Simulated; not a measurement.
```sh
dft run in.yaml --threads 2 --pin off --events-out ev --progress --plain --max-ram 4352MiB
```

```yaml
crystal:
  periodic: [false, false, false]
  atoms:
    - {symbol: O, position_ang: [0.047413, 1.539063, -1.001492]}
    - {symbol: S, position_ang: [0.690730, 0.006584, -1.100794]}
    - {symbol: Si, position_ang: [-0.273901, -0.939949, 0.516973]}
    - {symbol: S, position_ang: [-0.065382, -2.813480, 0.962023]}
    - {symbol: H, position_ang: [0.691773, 2.095327, -0.549220]}
    - {symbol: H, position_ang: [-1.090642, 0.112456, 1.172501]}
basis:
  gaussian: {orbitals: def2-TZVPP}
hamiltonian: {xc: pbe, dispersion: d4}
```

What structure does this define?

Formula H₂OS₂Si. As SMILES it reads `OS[SiH]=S`. It has no ring. Among its groups: Si–H bond. This geometry has C1 symmetry. Coordination: 1 O bent; 1 S bent; 1 Si trigonal planar.

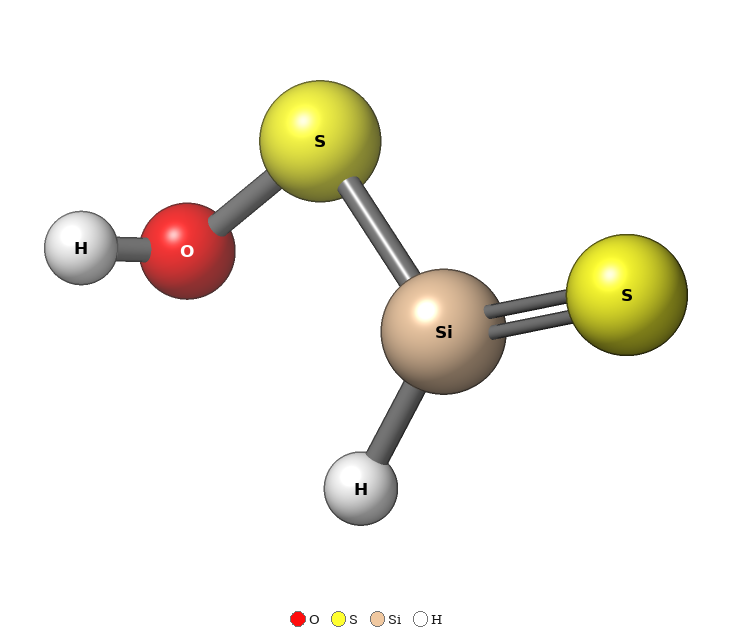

The PBE-D4/def2-TZVPP run behind this (6 atoms in its input) took 2.2 s of wall time on 2 threads of Arm Neoverse V1. The host was shared, and the program was a development build.
